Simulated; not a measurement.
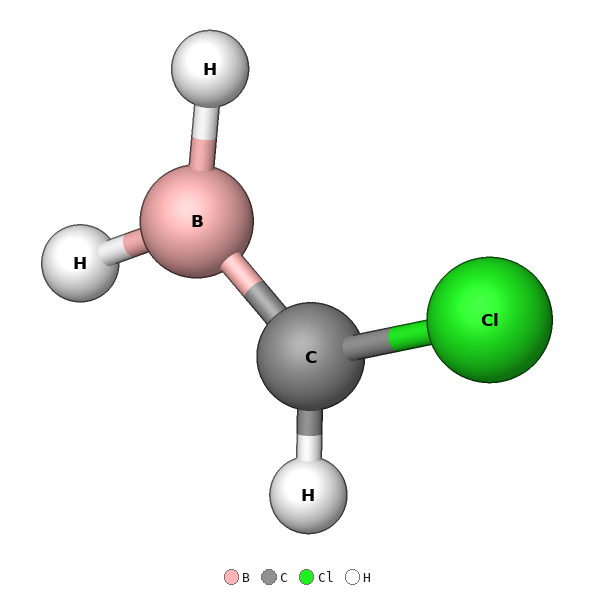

The species has charge −1 and is a spin singlet. The geometry was computed by an optimisation with PBE0-D4/def2-TZVPD. No frequency run is at hand to confirm it as a minimum. Properties computed with RKS PBE0-D4/def2-TZVPPD.

Predict the main results.

The species is CH₃BCl⁻ (`B[CH-]Cl`).
- HOMO energy (Kohn–Sham orbital): −0.27 eV

Time and hardware: the PBE0-D4/def2-TZVPPD run behind this (6 atoms in its input) took 3.4 s (wall time) on 2 threads of Arm Neoverse V1. The host was shared with other jobs. The program was a development build.
